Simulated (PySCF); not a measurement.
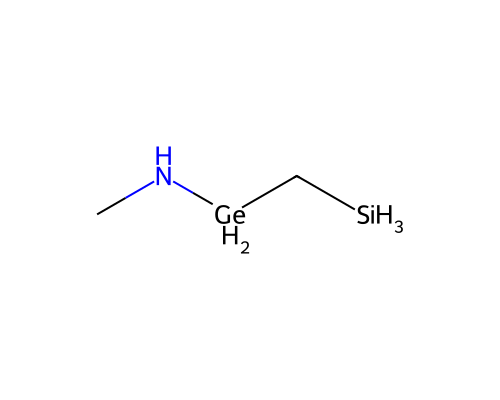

The picture comes from a calculation with PySCF.

A structural formula.

Q: Give its SMILES.

A: C[NH][GeH2][CH2][SiH3]

Q: What is the molecular formula?

A: C2H11GeNSi.

Q: An optimisation with PBE0-D3(BJ)/def2-SVP gave a structure of which point group?

A: C1. Other conformers may differ.

Timing: the PBE0-D3(BJ)/def2-SVP geometry optimisation behind this (16 atoms in its input) took 2.1 min of wall time on one thread (processor not recorded).
